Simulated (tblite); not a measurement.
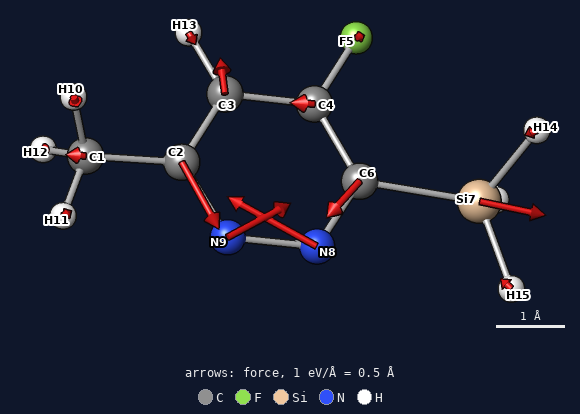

Starting geometry of C5H7FN2Si with the computed forces as red arrows. The picture is a ball-and-stick view, seen at a tilt.

Method: GFN2-xTB geometry optimisation, gas phase in tblite. 

> What follows when this structure is relaxed?

It isn't relaxed: the largest force vector, on an N atom, is 3.08 eV/Å. The final displacements follow the starting forces only in part (cosine between the two patterns 0.47). The atom that moves furthest after the best rigid fit is an H atom (0.11 Å). Largest moves by element: H 0.11 Å, N 0.07 Å, F 0.06 Å, C 0.05 Å, Si 0.04 Å. Among the contacts that change: N–N 1.375 → 1.298 Å, C–Si 1.841 → 1.895 Å, C–N 1.361 → 1.322 Å, H–Si 1.481 → 1.456 Å. Among the angles between lasting bonds that change: H–Si–H 107.1° → 112.7°, C–Si–H 112.5° → 107.4°, H–Si–H 107.8° → 112.7°. The energy falls by 7.06 kcal/mol in 33 geometry steps.

The GFN2-xTB geometry optimisation behind this (16 atoms in its input) took 0.19 s of wall time on one thread of Arm Neoverse V2, with a peak memory of 0.18 GiB. The host was shared, so the time is rough.
